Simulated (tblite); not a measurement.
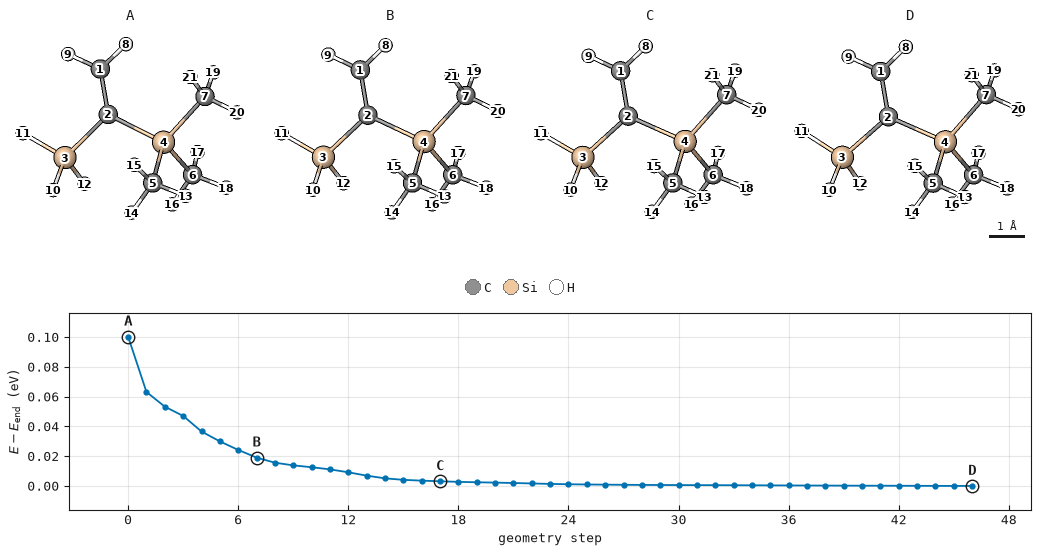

Frames of a relaxation of C5H14Si2, marked on the history of the run. The picture is a ball-and-stick view, seen at a tilt.

Level of theory: GFN2-xTB geometry optimisation, gas phase in tblite. 

> What happens along the run?

The largest moves after the best rigid fit, 0.13 Å, are those of H10 and H12. By element the largest moves are H 0.13 Å, Si 0.08 Å, C 0.07 Å. Among the contacts that change: Si4–C5 1.876 → 1.908 Å, C2–Si4 1.886 → 1.904 Å, Si4–C6 1.889 → 1.908 Å, Si3–H10 1.482 → 1.466 Å. Bond angles that change, for instance: Si3–C2–Si4 112.8° → 118.9°, C1–C2–Si4 124.3° → 121.2°, C1–C2–Si3 122.9° → 119.9°. Over 46 geometry steps the energy falls by 0.100 eV. The run took 0.65 s on 1 thread of Arm Neoverse N1 (shared host). From step 0 to 7: Si and H atoms move most (0.05 Å), energy −0.081 eV. From step 7 to 17: H12 moves most (0.07 Å), energy −0.016 eV. From step 17 to 46: H11 moves most (0.07 Å), energy −0.003 eV.

| step | E − E(0), eV |
| --- | --- |
| 0 | 0.0000 |
| 1 | -0.0372 |
| 2 | -0.0471 |
| 3 | -0.0533 |
| 4 | -0.0637 |
| 5 | -0.0704 |
| 6 | -0.0761 |
| 7 | -0.0813 |
| 8 | -0.0847 |
| 9 | -0.0865 |
| 10 | -0.0877 |
| 12 | -0.0912 |
| 14 | -0.0952 |
| 16 | -0.0968 |
| 18 | -0.0976 |
| 19 | -0.0979 |
| 21 | -0.0983 |
| 23 | -0.0990 |
| 25 | -0.0993 |
| 27 | -0.0996 |
| 29 | -0.0997 |
| 31 | -0.0998 |
| 33 | -0.0999 |
| 35 | -0.1000 |
| 37 | -0.1000 |
| 38 | -0.1001 |
| 40 | -0.1002 |
| 42 | -0.1002 |
| 44 | -0.1003 |
| 46 | -0.1003 |
